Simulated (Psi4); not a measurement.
# SbHF (SMILES [F][SbH]): UM06-L/def2-TZVPPD (core potential, sweep point 5)

What is the vertical doublet–quartet gap of SbHF at UM06-L/def2-TZVPPD (core potential, sweep point 5)? The job is set up through a Python script.

The calculation is run with Psi4 1.11.

### Step 1. The molecule

SbHF has 3 atoms, charge 0, and is taken as a doublet. As SMILES, `[F][SbH]`. The coordinates come from a PBE0-D4/def2-TZVP relaxation.

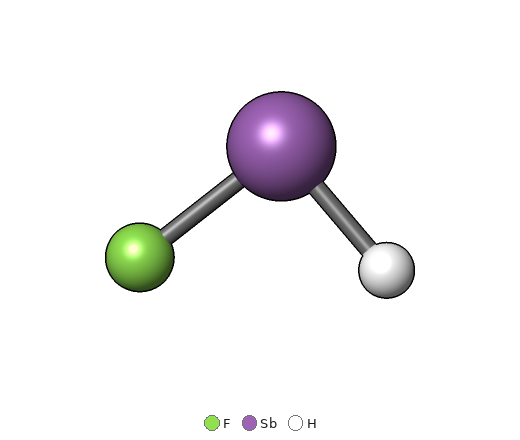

Viewed from a chosen angle; fluorine green, antimony purple, hydrogen white.

### Step 2. The energy at UM06-L/def2-TZVPPD (core potential, sweep point 5)

File fhsb.py:

```python
import psi4

psi4.set_memory(1600000000)
psi4.set_num_threads(1)
psi4.core.set_output_file('fhsb.out', False)

m = psi4.geometry("""
0 2
F     -1.56129172     2.07926565    -0.64477455
Sb    -0.61189332    -1.41975124    -0.48358092
H      2.15239806    -0.78177970     1.10322211
units au
symmetry c1
""")

psi4.set_options({
    'basis': 'def2-TZVPPD',
    'reference': 'uks',
    'puream': True,
    'scf_type': 'pk',
    'dft_radial_points': 99,
    'dft_spherical_points': 590,
    'maxiter': 150,
})

energy_value = psi4.energy("M06-L")
print('E =', round(energy_value, 9))
for k, v in sorted(psi4.core.scalar_variables().items()):
    print(f'{k:45s} {v:18.10f}')
```

Launch:

```console
$ python fhsb.py
```

fhsb.out:

```text
[...]
    !!!  WARNING: ECP capability is in beta. Please check occupations closely.  !!!
[...]
  Running in c1 symmetry.
[...]
  Nuclear repulsion =   65.913226851278438
[...]
  Multiplicity = 2
[...]
  Nalpha       = 17
  Nbeta        = 16
[...]
    Number of basis functions: 113
[...]
   @UKS iter   1:  -340.59891095787276   -1.33261e+00   7.69974e-03 DIIS/ADIIS
[...]
   @UKS iter   9:  -340.89020353549517   -9.75302e-09   6.80603e-07 DIIS
[...]
   @S^2 Observed:                7.528431100E-01
[...]
    Orbital Energies [Eh]
    ---------------------
    Alpha Occupied:
       1A    -24.460193     2A     -5.651845     3A     -3.896483
       4A     -3.891664     5A     -3.888248     6A     -1.283131
       7A     -1.275725     8A     -1.272476     9A     -1.269392
      10A     -1.269153    11A     -1.109853    12A     -0.533180
      13A     -0.380986    14A     -0.360388    15A     -0.356183
      16A     -0.276042    17A     -0.188945
    Alpha Virtual:
      18A     -0.074120    19A     -0.006514    20A      0.031064
      21A      0.073302    22A      0.076721    23A      0.088171
      24A      0.097065    25A      0.100279    26A      0.112314
[...]
  @UKS Final Energy:  -340.89020353549517
   => Energetics <=
    Nuclear Repulsion Energy =             65.9132268512784378
    One-Electron Energy =                -691.5641646336468966
    Two-Electron Energy =                 315.1825086668407607
    DFT Exchange-Correlation Energy =     -30.4217744199674556
    Empirical Dispersion Energy =           0.0000000000000000
    VV10 Nonlocal Energy =                  0.0000000000000000
    Total Energy =                       -340.8902035354951749
[...]
 Multipole Moments:
 ------------------------------------------------------------------------------------
     Multipole            Electronic (a.u.)      Nuclear  (a.u.)        Total (a.u.)
 ------------------------------------------------------------------------------------
 L = 1.  Multiply by 2.5417464519 to convert [e a0] to [Debye]
 Dipole X            :          1.8416161           -1.7042597            0.1373563
 Dipole Y            :        -17.3714755           16.4774366           -0.8940389
 Dipole Z            :         -0.0000067            0.0000000           -0.0000067
 Magnitude           :                                                    0.9045288
[...]
```

Standard output:

```text
E = -340.890203535
CURRENT ENERGY                                   -340.8902035355
CURRENT REFERENCE ENERGY                         -340.8902035355
DD SOLVATION ENERGY                                 0.0000000000
DFT FUNCTIONAL TOTAL ENERGY                      -340.8902035355
DFT TOTAL ENERGY                                 -340.8902035355
DFT VV10 ENERGY                                     0.0000000000
DFT XC ENERGY                                     -30.4217744200
GRID ELECTRONS ALPHA                               17.0000003742
GRID ELECTRONS BETA                                16.0000003343
GRID ELECTRONS TOTAL                               33.0000007085
NUCLEAR REPULSION ENERGY                           65.9132268513
ONE-ELECTRON ENERGY                              -691.5641646336
PCM POLARIZATION ENERGY                             0.0000000000
PE ENERGY                                           0.0000000000
SCF ITERATION ENERGY                             -340.8902035355
SCF ITERATIONS                                      9.0000000000
SCF TOTAL ENERGY                                 -340.8902035355
TWO-ELECTRON ENERGY                               315.1825086668
XC GRID RADIAL POINTS                              99.0000000000
XC GRID SPHERICAL POINTS                          590.0000000000
XC GRID TOTAL POINTS                           168439.0000000000
```

It took 23 s on 1 thread of Intel Xeon Platinum 8488C (Sapphire Rapids), shared host; peak memory 0.66 GiB.

### Step 3. The quartet, same level

File job.py:

```python
import psi4

psi4.set_memory(1600000000)
psi4.set_num_threads(1)
psi4.core.set_output_file('psi4.out', False)

m = psi4.geometry("""
0 4
F     -1.56129172     2.07926565    -0.64477455
Sb    -0.61189332    -1.41975124    -0.48358092
H      2.15239806    -0.78177970     1.10322211
units bohr
symmetry c1
""")

psi4.set_options({
    'basis': 'def2-TZVPPD',
    'reference': 'uks',
    'puream': True,
    'scf_type': 'pk',
    'dft_radial_points': 99,
    'dft_spherical_points': 590,
    'maxiter': 150,
})

result = psi4.energy('m06-l')
print('E =', round(result, 9))
for k, v in sorted(psi4.core.scalar_variables().items()):
    print(f'{k:45s} {v:18.10f}')
```

Launch:

```console
$ python job.py
```

psi4.out:

```text
[...]
    !!!  WARNING: ECP capability is in beta. Please check occupations closely.  !!!
[...]
  Running in c1 symmetry.
[...]
  Nuclear repulsion =   65.913226851278438
[...]
  Multiplicity = 4
[...]
  Nalpha       = 18
  Nbeta        = 15
[...]
    Number of basis functions: 113
[...]
   @UKS iter   1:  -340.37711223835231   -1.11081e+00   8.03162e-03 DIIS/ADIIS
[...]
   @UKS iter  11:  -340.71830910757734   -1.17409e-07   4.52281e-07 DIIS
[...]
   @S^2 Observed:                3.754347849E+00
[...]
    Orbital Energies [Eh]
    ---------------------
    Alpha Occupied:
       1A    -24.481411     2A     -5.666996     3A     -3.911927
       4A     -3.907385     5A     -3.903263     6A     -1.295079
       7A     -1.293158     8A     -1.292306     9A     -1.287189
      10A     -1.285544    11A     -1.135626    12A     -0.568689
      13A     -0.422472    14A     -0.383549    15A     -0.379776
      16A     -0.333521    17A     -0.206633    18A     -0.112852
    Alpha Virtual:
      19A     -0.039043    20A      0.026645    21A      0.063894
      22A      0.074035    23A      0.081440    24A      0.093386
      25A      0.095920    26A      0.107974    27A      0.124770
[...]
  @UKS Final Energy:  -340.71830910757734
   => Energetics <=
    Nuclear Repulsion Energy =             65.9132268512784378
    One-Electron Energy =                -690.9100262954750633
    Two-Electron Energy =                 314.6576980965808161
    DFT Exchange-Correlation Energy =     -30.3792077599614956
    Empirical Dispersion Energy =           0.0000000000000000
    VV10 Nonlocal Energy =                  0.0000000000000000
    Total Energy =                       -340.7183091075773405
[...]
 Multipole Moments:
 ------------------------------------------------------------------------------------
     Multipole            Electronic (a.u.)      Nuclear  (a.u.)        Total (a.u.)
 ------------------------------------------------------------------------------------
 L = 1.  Multiply by 2.5417464519 to convert [e a0] to [Debye]
 Dipole X            :          1.9822097           -1.7042597            0.2779500
 Dipole Y            :        -16.9077782           16.4774366           -0.4303415
 Dipole Z            :          0.0000062            0.0000000            0.0000062
 Magnitude           :                                                    0.5122988
[...]
```

The script printed:

```text
E = -340.718309108
CURRENT ENERGY                                   -340.7183091076
CURRENT REFERENCE ENERGY                         -340.7183091076
DD SOLVATION ENERGY                                 0.0000000000
DFT FUNCTIONAL TOTAL ENERGY                      -340.7183091076
DFT TOTAL ENERGY                                 -340.7183091076
DFT VV10 ENERGY                                     0.0000000000
DFT XC ENERGY                                     -30.3792077600
GRID ELECTRONS ALPHA                               18.0000003843
GRID ELECTRONS BETA                                15.0000003088
GRID ELECTRONS TOTAL                               33.0000006931
NUCLEAR REPULSION ENERGY                           65.9132268513
ONE-ELECTRON ENERGY                              -690.9100262955
PCM POLARIZATION ENERGY                             0.0000000000
PE ENERGY                                           0.0000000000
SCF ITERATION ENERGY                             -340.7183091076
SCF ITERATIONS                                     11.0000000000
SCF TOTAL ENERGY                                 -340.7183091076
TWO-ELECTRON ENERGY                               314.6576980966
XC GRID RADIAL POINTS                              99.0000000000
XC GRID SPHERICAL POINTS                          590.0000000000
XC GRID TOTAL POINTS                           168439.0000000000
```

Wall time 26 s (1 thread of Intel Xeon Platinum 8488C (Sapphire Rapids), shared host); peak memory 0.66 GiB.

### Step 4. Outcome

At UM06-L/def2-TZVPPD (core potential, sweep point 5):

| quantity | value |
| --- | --- |
| doublet: total energy | -340.89020 Eh |
| doublet: dipole moment | 2.30 D |
| doublet: HOMO energy (highest over α and β) | -5.14 eV |
| doublet: LUMO energy (lowest over α and β) | -3.89 eV |
| doublet: ⟨S²⟩ | 0.753 |
| quartet: total energy | -340.71831 Eh |
| quartet: dipole moment | 1.30 D |
| quartet: HOMO energy (highest over α and β) | -3.07 eV |
| quartet: ⟨S²⟩ | 3.754 |
| vertical energy of the quartet above the doublet | 4.677 eV |

At this shape the quartet lies 4.68 eV (108 kcal/mol) above the doublet.
